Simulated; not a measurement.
## Geometry relaxation of Al32As32N (part 1 of 3)

- system: Al32As32N (defect cell, 65 atoms in the cell)
- method: DFT, PBEsol, PAW, plane waves

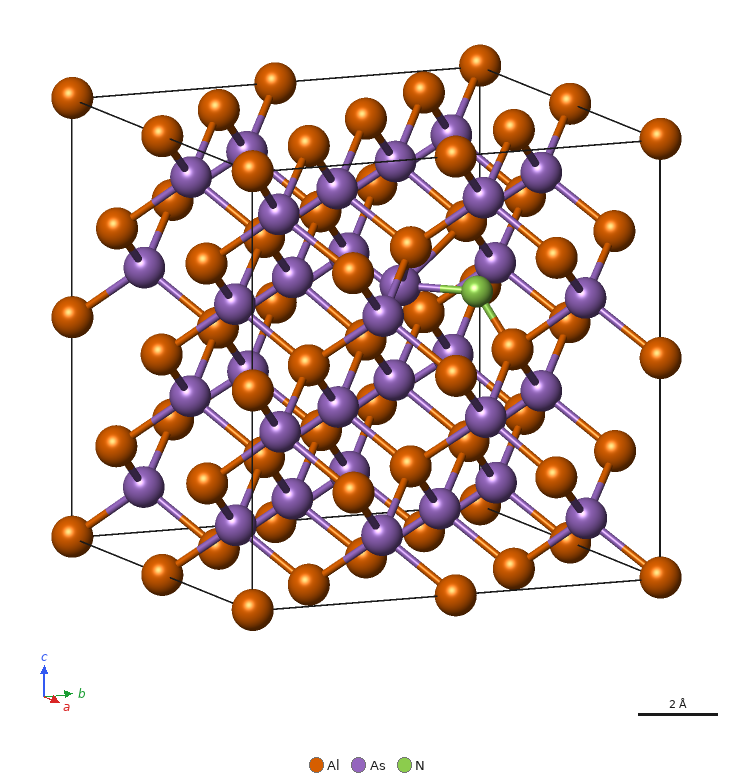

Figure 1. The structure as given in the input (ball-and-stick view of the cell of the calculation, seen slightly off an axis). An atom can appear more than once, as a periodic image.

### The input
```yaml
crystal:
  lattice:
    - [11.348197, 0.000000, 0.000000]
    - [0.000000, 11.348197, 0.000000]
    - [0.000000, 0.000000, 11.348197]
  atoms:
    - { symbol: Al, position: [0.001335, 0.000870, 0.002466] }
    - { symbol: Al, position: [0.004227, 0.999796, 0.503387] }
    - { symbol: Al, position: [0.997555, 0.500290, 0.998292] }
    - { symbol: Al, position: [0.002403, 0.499143, 0.499386] }
    - { symbol: Al, position: [0.499792, 0.000972, 0.998610] }
    - { symbol: Al, position: [0.501977, 0.998433, 0.501392] }
    - { symbol: Al, position: [0.496943, 0.501544, 0.001076] }
    - { symbol: Al, position: [0.498894, 0.499619, 0.497959], spin: 0.167 }
    - { symbol: Al, position: [0.250973, 0.249592, 0.998256] }
    - { symbol: Al, position: [0.245743, 0.249577, 0.501223] }
    - { symbol: Al, position: [0.247578, 0.753954, 0.000397] }
    - { symbol: Al, position: [0.251182, 0.751759, 0.500338] }
    - { symbol: Al, position: [0.749188, 0.249819, 0.999611] }
    - { symbol: Al, position: [0.746865, 0.250885, 0.499124] }
    - { symbol: Al, position: [0.753358, 0.750740, 0.999686] }
    - { symbol: Al, position: [0.749962, 0.749123, 0.499369], spin: 0.167 }
    - { symbol: Al, position: [0.249964, 0.998689, 0.250296] }
    - { symbol: Al, position: [0.247347, 0.001720, 0.746120] }
    - { symbol: Al, position: [0.249164, 0.500863, 0.249749] }
    - { symbol: Al, position: [0.249050, 0.499471, 0.748602] }
    - { symbol: Al, position: [0.751877, 0.999673, 0.249289] }
    - { symbol: Al, position: [0.747287, 0.999882, 0.749683] }
    - { symbol: Al, position: [0.748178, 0.500223, 0.250592] }
    - { symbol: Al, position: [0.751937, 0.498816, 0.750794], spin: 0.167 }
    - { symbol: Al, position: [0.002700, 0.247461, 0.251866] }
    - { symbol: Al, position: [0.998686, 0.248094, 0.751331] }
    - { symbol: Al, position: [0.998759, 0.746257, 0.249293] }
    - { symbol: Al, position: [0.001369, 0.746131, 0.750130] }
    - { symbol: Al, position: [0.501045, 0.249800, 0.248855] }
    - { symbol: Al, position: [0.499578, 0.250650, 0.750212] }
    - { symbol: Al, position: [0.499661, 0.751756, 0.248289] }
    - { symbol: Al, position: [0.494586, 0.748463, 0.749273], spin: 0.167 }
    - { symbol: As, position: [0.122631, 0.122341, 0.126932] }
    - { symbol: As, position: [0.124629, 0.123008, 0.627328] }
    - { symbol: As, position: [0.126738, 0.624825, 0.125568] }
    - { symbol: As, position: [0.127255, 0.622587, 0.623935] }
    - { symbol: As, position: [0.625004, 0.126047, 0.123412] }
    - { symbol: As, position: [0.623562, 0.124348, 0.627308] }
    - { symbol: As, position: [0.625259, 0.625785, 0.124432] }
    - { symbol: As, position: [0.559582, 0.558479, 0.627254], spin: 0.167 }
    - { symbol: As, position: [0.376097, 0.374568, 0.123747] }
    - { symbol: As, position: [0.377427, 0.374519, 0.628588] }
    - { symbol: As, position: [0.376992, 0.873599, 0.123838] }
    - { symbol: As, position: [0.372843, 0.873454, 0.624133] }
    - { symbol: As, position: [0.877661, 0.372557, 0.124872] }
    - { symbol: As, position: [0.877033, 0.375757, 0.623943] }
    - { symbol: As, position: [0.876206, 0.874284, 0.125796] }
    - { symbol: As, position: [0.871026, 0.874505, 0.627442] }
    - { symbol: As, position: [0.375351, 0.124370, 0.376059] }
    - { symbol: As, position: [0.374165, 0.126915, 0.875075] }
    - { symbol: As, position: [0.372905, 0.625748, 0.375304] }
    - { symbol: As, position: [0.374756, 0.628120, 0.873659] }
    - { symbol: As, position: [0.872643, 0.124817, 0.377838] }
    - { symbol: As, position: [0.872745, 0.121902, 0.873710] }
    - { symbol: As, position: [0.876856, 0.627392, 0.374815] }
    - { symbol: As, position: [0.872787, 0.623572, 0.874741] }
    - { symbol: As, position: [0.129136, 0.375071, 0.373158] }
    - { symbol: As, position: [0.127448, 0.373429, 0.873465] }
    - { symbol: As, position: [0.124566, 0.878935, 0.373282] }
    - { symbol: As, position: [0.127876, 0.874207, 0.874454] }
    - { symbol: As, position: [0.628032, 0.375492, 0.375134] }
    - { symbol: As, position: [0.625906, 0.373728, 0.872639] }
    - { symbol: As, position: [0.622993, 0.875816, 0.373900] }
    - { symbol: As, position: [0.627757, 0.873674, 0.872571] }
    - { symbol: N, position: [0.686739, 0.690213, 0.624679], spin: 0.167 }
  symmetry: { detect: false }
kpoints:
  mp_grid: { grid: [1, 1, 1], shift: [0.25, 0.25, 0.25] }
hamiltonian:
  xc: pbesol
magnetization:
  spin_polarized: true
scf:
  occupations: { method: fermi_dirac, width: 0.01 }
relax:
  f_tol: 0.03
  max_steps: 80
  escape_saddle: false
  adjacent_minimum: "off"
output:
  forces: true
  eigenvalues: true
  populations: true
```

Hardware: 1 × NVIDIA H100 80GB HBM3, 4 threads of AMD EPYC, 45 GiB of memory available, shared host.

Launched with:
```bash
dft run in.yaml --threads 4 --pin off --max-ram 42750MiB --runs-dir r --events-out ev --progress --plain --backend cuda --devices 0, --max-vram 37GiB
```

### Log
```
Pseudopotentials: kind: paw
Functional definition: PBEsol
  exchange = pbesol_x
  correlation = pbesol_c
Crystal: 65 atoms, lattice volume = 1461.439 Å³
Basis set: ecut = 420 eV, 28425 PW (Γ), exchange–correlation on 160×160×160 points (8 copies of the dense FFT grid, shifted against one another)
Bands: 357, of which v1, the nominal top of the filled ones, is band 291 counted from 1 (290 counted from 0)
Symmetry: 1 space group operations
k-points: 1
Non-local potential: Al, projectors of the file, l = 0: 2, l = 1: 2, l = 2: 1
Non-local potential: As, projectors of the file, l = 0: 2, l = 1: 2, l = 2: 3, l = 3: 1
Non-local potential: N, projectors of the file, l = 0: 2, l = 1: 2, l = 2: 1
PAW form: soft (Blöchl's): semilocal exchange-correlation on the pseudo side does not see the compensation charge
PAW frozen core: Al, regenerated for the run's functional, and the local potential with it (the file was generated under x = pbe(κ = 0.804, μ = 0.2195149727645171), c = pbe(β = 0.06672455060314922))
PAW frozen core: As, regenerated for the run's functional, and the local potential with it (the file was generated under x = pbe(κ = 0.804, μ = 0.2195149727645171), c = pbe(β = 0.06672455060314922))
PAW frozen core: N, regenerated for the run's functional, and the local potential with it (the file was generated under x = pbe(κ = 0.804, μ = 0.2195149727645171), c = pbe(β = 0.06672455060314922))
PAW one-centre angular grid: Al, 110 points (default); XC on 64 Gauss nodes
PAW one-centre angular grid: As, 590 points (default); XC on 64 Gauss nodes
PAW one-centre angular grid: N, 110 points (default); XC on 64 Gauss nodes
Initial density: superposition of atomic densities (chi_scale 0.1, normalization cell, long waves kept (reshape's long-wave potential 0.39 eV rms))
Starting moments: Σ|m| = 1.002 μB on 6 of 65 sites
Initial wavefunctions: pseudopotential atomic-orbital guess
Functional: x = pbesol(κ = 0.804, μ = 0.12345679012345678), c = pbesol(β = 0.046)
SCF iter   1: F=—  HF=-171211.217072 eV  |F-HF|=—  |Δ(HF+E_count)|=         —  Δρ=2.20e-2 (↑2.06e-2 ↓2.20e-2)  dr2=4.36e1  dr2_m=1.76e-1  M=0.998 μB ∫|m|=1.055 μB  β_m=0.30  ethr=3.10e-3  ⟨swp⟩=6.0  Hψ=2854  notcnv=0  defer=10
preconditioner: auto → Resta (q_TF=auto, 2.340 Å⁻¹)  ε∞=4.3  [insulator: Δε(μ)=0.142 eV  Ē_g=8.661 eV  σ=0.010 eV  W_gap=1.00  n_scr=304 (ndim 8)  ℏωp=15.7 eV  f_vac=0.000  D(μ)=0.16/eV (n_scr^D=0)  ε∞_Penn≈4.3]
spin=Collinear: Resta preconditioning applied to the charge; magnetization (m = ρ↑ − ρ↓) channel mixes plain (no charge-response kernel on spin).
SCF iter   2: F=—  HF=-171205.193583 eV  |F-HF|=—  |Δ(HF+E_count)|=    6.02e0  Δρ=1.50e-2 (↑1.50e-2 ↓1.48e-2)  dr2=1.72e1  dr2_m=6.33e-2  M=1.000 μB ∫|m|=1.055 μB  β_m=0.30  ethr=3.10e-3  ⟨swp⟩=3.0  Hψ=1101  notcnv=0  defer=122
SCF iter   3: F=—  HF=-171200.996187 eV  |F-HF|=—  |Δ(HF+E_count)|=    4.20e0  Δρ=7.39e-3 (↑7.16e-3 ↓7.39e-3)  dr2=3.52e0  dr2_m=3.46e-2  M=1.000 μB ∫|m|=1.068 μB  β_m=0.30  ethr=2.97e-3  ⟨swp⟩=2.0  Hψ=1092  notcnv=0  defer=124
SCF iter   4: F=—  HF=-171200.158459 eV  |F-HF|=—  |Δ(HF+E_count)|=   8.38e-1  Δρ=2.82e-3 (↑2.82e-3 ↓2.77e-3)  dr2=5.07e-1  dr2_m=9.61e-3  M=0.999 μB ∫|m|=1.065 μB  β_m=0.30  ethr=6.05e-4  ⟨swp⟩=3.0  Hψ=867  notcnv=0  defer=124
SCF iter   5: F=—  HF=-171200.153675 eV  |F-HF|=—  |Δ(HF+E_count)|=   4.78e-3  Δρ=1.41e-3 (↑9.52e-4 ↓1.41e-3)  dr2=1.08e-1  dr2_m=9.09e-3  M=1.000 μB ∫|m|=1.081 μB  β_m=0.30  ethr=8.72e-5  ⟨swp⟩=4.0  Hψ=1410  notcnv=0  defer=124
SCF iter   6: F=—  HF=-171200.147938 eV  |F-HF|=—  |Δ(HF+E_count)|=   5.74e-3  Δρ=8.59e-4 (↑7.66e-4 ↓8.59e-4)  dr2=2.75e-2  dr2_m=4.21e-3  M=1.000 μB ∫|m|=1.088 μB  β_m=0.30  ethr=1.86e-5  ⟨swp⟩=3.0  Hψ=804  notcnv=0  defer=124
SCF iter   7: F=—  HF=-171200.159948 eV  |F-HF|=—  |Δ(HF+E_count)|=   1.20e-2  Δρ=4.91e-4 (↑4.91e-4 ↓4.34e-4)  dr2=2.87e-3  dr2_m=2.22e-3  M=1.000 μB ∫|m|=1.095 μB  β_m=0.30  ethr=4.74e-6  ⟨swp⟩=3.0  Hψ=1134  notcnv=0  defer=124
Mixer restart at iter 7: flushing history
spin-set hold released at iteration 7 (site moments contracting): the magnetisation degrees of freedom join the quasi-Newton model from the next iteration; the mixer history was flushed
SCF iter   8: F=—  HF=-171200.161042 eV  |F-HF|=—  |Δ(HF+E_count)|=   1.09e-3  Δρ=3.71e-4 (↑3.52e-4 ↓3.71e-4)  dr2=1.53e-3  dr2_m=1.42e-3  M=1.000 μB ∫|m|=1.102 μB  β_m=0.61  ethr=4.94e-7  ⟨swp⟩=2.0  Hψ=1136  notcnv=0  defer=124
SCF iter   9: F=—  HF=-171200.163706 eV  |F-HF|=—  |Δ(HF+E_count)|=   2.66e-3  Δρ=2.24e-4 (↑2.24e-4 ↓1.38e-4)  dr2=2.28e-3  dr2_m=1.40e-4  M=1.000 μB ∫|m|=1.119 μB  β_m=0.58  ethr=2.63e-7  ⟨swp⟩=3.0  Hψ=1185  notcnv=0  defer=124
SCF iter  10: F=—  HF=-171200.163928 eV  |F-HF|=—  |Δ(HF+E_count)|=   2.22e-4  Δρ=1.00e-4 (↑3.62e-5 ↓1.00e-4)  dr2=2.68e-4  dr2_m=4.57e-5  M=1.000 μB ∫|m|=1.129 μB  β_m=0.59  ethr=2.63e-7  ⟨swp⟩=2.5  Hψ=861  notcnv=0  defer=124
SCF iter  11: F=—  HF=-171200.163978 eV  |F-HF|=—  |Δ(HF+E_count)|=   5.03e-5  Δρ=2.99e-5 (↑2.25e-5 ↓2.99e-5)  dr2=2.16e-5  dr2_m=7.01e-6  M=1.000 μB ∫|m|=1.132 μB  β_m=0.76  ethr=3.87e-9  ⟨swp⟩=11.0  Hψ=4073  notcnv=0
SCF iter  12: F=—  HF=-171200.163991 eV  |F-HF|=—  |Δ(HF+E_count)|=   1.27e-5  Δρ=7.90e-6 (↑4.50e-6 ↓7.90e-6)  dr2=1.77e-6  dr2_m=3.49e-7  M=1.000 μB ∫|m|=1.133 μB  β_m=0.78  ethr=3.72e-9  ⟨swp⟩=5.5  Hψ=2318  notcnv=0
SCF iter  13: F=-171200.163991 eV  HF=-171200.163991 eV  |F-HF|=7.65e-8  |Δ(HF+E_count)|=   3.74e-7  Δρ=1.81e-6 (↑1.80e-6 ↓1.81e-6)  dr2=8.53e-8  dr2_m=3.03e-8  M=1.000 μB ∫|m|=1.133 μB  ethr=3.05e-10  ⟨swp⟩=3.5  Hψ=2063  notcnv=0
SCF 1 converged in 13 iterations: F = -171200.163991 eV  dr2 = 8.53e-8
  greatest PAW one-centre occupation: 1.000 electrons in one spin orbital (limit 2), on the As atom at site 39 (counted from 0), in its partial waves of l = 2
relax step   1: F+E_penalty+E_count = -171200.16399107 eV  Δ(F+E_penalty+E_count) = +0.000e0 eV  max|allowed force component| = 1.742e1 eV/Å  Δτ_max = 0.0000 Å  (13 SCF iters, dr2 threshold 2.25e-5 eV, accepted)
Initial density: handed on by an earlier stage of this run
Starting moments: Σ|m| = 1.002 μB on 6 of 65 sites; this step starts from the density that it was given
Initial wavefunctions: those handed on with the density
iter 1 solved again at ethr=9.00e-5 eV; its pass at ethr=3.10e-3 eV (dr2=5.23e-1 eV) is discarded
SCF iter   1: F=—  HF=-171205.089606 eV  |F-HF|=—  |Δ(HF+E_count)|=         —  Δρ=2.67e-3 (↑2.40e-3 ↓2.67e-3)  dr2=5.22e-1  dr2_m=1.38e-2  M=1.000 μB ∫|m|=1.117 μB  β_m=0.30  ethr=9.00e-5  ⟨swp⟩=1.0  Hψ=2772  notcnv=0  defer=116
preconditioner: auto → Resta (q_TF=auto, 2.340 Å⁻¹)  ε∞=4.5  [insulator: Δε(μ)=0.352 eV  Ē_g=8.397 eV  σ=0.010 eV  W_gap=1.00  n_scr=304 (ndim 8)  ℏωp=15.7 eV  f_vac=0.002  D(μ)=0.00/eV (n_scr^D=0)  ε∞_Penn≈4.5]
spin=Collinear: Resta preconditioning applied to the charge; magnetization (m = ρ↑ − ρ↓) channel mixes plain (no charge-response kernel on spin).
SCF iter   2: F=—  HF=-171205.009664 eV  |F-HF|=—  |Δ(HF+E_count)|=   7.99e-2  Δρ=1.75e-3 (↑1.57e-3 ↓1.75e-3)  dr2=1.84e-1  dr2_m=6.91e-3  M=1.000 μB ∫|m|=1.117 μB  β_m=0.52  ethr=8.99e-5  ⟨swp⟩=2.5  Hψ=873  notcnv=0  defer=116
SCF iter   3: F=—  HF=-171204.972751 eV  |F-HF|=—  |Δ(HF+E_count)|=   3.69e-2  Δρ=8.01e-4 (↑6.34e-4 ↓8.01e-4)  dr2=3.53e-2  dr2_m=7.84e-4  M=1.000 μB ∫|m|=1.115 μB  β_m=0.47  ethr=3.16e-5  ⟨swp⟩=3.0  Hψ=1209  notcnv=0  defer=116
SCF iter   4: F=—  HF=-171204.967744 eV  |F-HF|=—  |Δ(HF+E_count)|=   5.01e-3  Δρ=2.08e-4 (↑2.08e-4 ↓1.98e-4)  dr2=2.41e-3  dr2_m=9.29e-5  M=1.000 μB ∫|m|=1.115 μB  β_m=0.58  ethr=6.08e-6  ⟨swp⟩=3.0  Hψ=1103  notcnv=0  defer=120
relax step   2: F+E_penalty+E_count = -171204.96753688 eV  Δ(F+E_penalty+E_count) = -4.804e0 eV  max|allowed force component| = 3.316e0 eV/Å  Δτ_max = 0.1964 Å  (7 SCF iters, dr2 threshold 1.00e-4 eV, accepted)
preconditioner: auto → Resta (q_TF=auto, 2.340 Å⁻¹)  ε∞=4.5  [insulator: Δε(μ)=0.368 eV  Ē_g=8.413 eV  σ=0.010 eV  W_gap=1.00  n_scr=304 (ndim 8)  ℏωp=15.7 eV  f_vac=0.002  D(μ)=0.00/eV (n_scr^D=0)  ε∞_Penn≈4.5]
spin=Collinear: Resta preconditioning applied to the charge; magnetization (m = ρ↑ − ρ↓) channel mixes plain (no charge-response kernel on spin).
relax step   3: F+E_penalty+E_count = -171205.75102071 eV  Δ(F+E_penalty+E_count) = -7.835e-1 eV  max|allowed force component| = 8.953e-1 eV/Å  Δτ_max = 0.1639 Å  (7 SCF iters, dr2 threshold 1.00e-4 eV, accepted)
preconditioner: auto → Resta (q_TF=auto, 2.340 Å⁻¹)  ε∞=4.5  [insulator: Δε(μ)=0.316 eV  Ē_g=8.406 eV  σ=0.010 eV  W_gap=1.00  n_scr=304 (ndim 8)  ℏωp=15.7 eV  f_vac=0.003  D(μ)=0.00/eV (n_scr^D=0)  ε∞_Penn≈4.5]
spin=Collinear: Resta preconditioning applied to the charge; magnetization (m = ρ↑ − ρ↓) channel mixes plain (no charge-response kernel on spin).
relax step   4: F+E_penalty+E_count = -171205.91607671 eV  Δ(F+E_penalty+E_count) = -1.651e-1 eV  max|allowed force component| = 5.563e-1 eV/Å  Δτ_max = 0.2000 Å  (7 SCF iters, dr2 threshold 5.01e-5 eV, accepted)
preconditioner: auto → Resta (q_TF=auto, 2.340 Å⁻¹)  ε∞=4.5  [insulator: Δε(μ)=0.242 eV  Ē_g=8.406 eV  σ=0.010 eV  W_gap=1.00  n_scr=304 (ndim 8)  ℏωp=15.7 eV  f_vac=0.003  D(μ)=0.00/eV (n_scr^D=0)  ε∞_Penn≈4.5]
spin=Collinear: Resta preconditioning applied to the charge; magnetization (m = ρ↑ − ρ↓) channel mixes plain (no charge-response kernel on spin).
relax step   5: F+E_penalty+E_count = -171206.18089293 eV  Δ(F+E_penalty+E_count) = -2.648e-1 eV  max|allowed force component| = 5.940e-1 eV/Å  Δτ_max = 0.1962 Å  (8 SCF iters, dr2 threshold 2.26e-5 eV, accepted)
preconditioner: auto → Resta (q_TF=auto, 2.340 Å⁻¹)  ε∞=4.5  [insulator: Δε(μ)=0.274 eV  Ē_g=8.374 eV  σ=0.010 eV  W_gap=1.00  n_scr=304 (ndim 8)  ℏωp=15.7 eV  f_vac=0.002  D(μ)=0.00/eV (n_scr^D=0)  ε∞_Penn≈4.5]
spin=Collinear: Resta preconditioning applied to the charge; magnetization (m = ρ↑ − ρ↓) channel mixes plain (no charge-response kernel on spin).
```

The PBEsol relaxation behind this (65 atoms in its input) took 22 s of wall time on one NVIDIA H100 GPU, with 4 threads of AMD EPYC 7R13. The machine was shared with other jobs. The program was a development build.
